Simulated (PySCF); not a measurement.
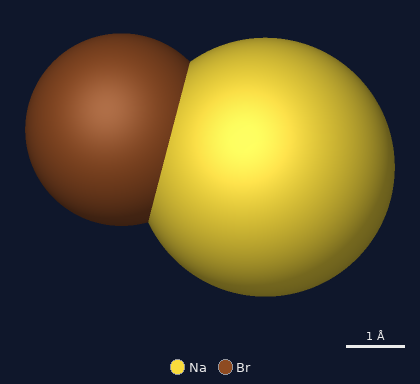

A diatomic species, drawn at its CCSD/3-21G bond length. Charge 0, singlet. Program: PySCF 2.14.0; non-relativistic.

Give the equilibrium distance, the harmonic wavenumber and the dissociation energy to ground-configuration atoms with B97-3/3-21G; CCSD/3-21G; MP2/3-21G; PBE0/3-21G; SCS-MP2/3-21G; r2SCAN0/3-21G.

The species is NaBr.

```tsv
level	r_e (Å)	ω_e (cm⁻¹)	D_e (eV)
B97-3/3-21G	2.563	285	3.66
CCSD/3-21G	2.583	286	2.99
MP2/3-21G	2.580	287	2.96
PBE0/3-21G	2.547	291	3.44
SCS-MP2/3-21G	2.580	287	2.94
r2SCAN0/3-21G	2.550	292	3.57
```
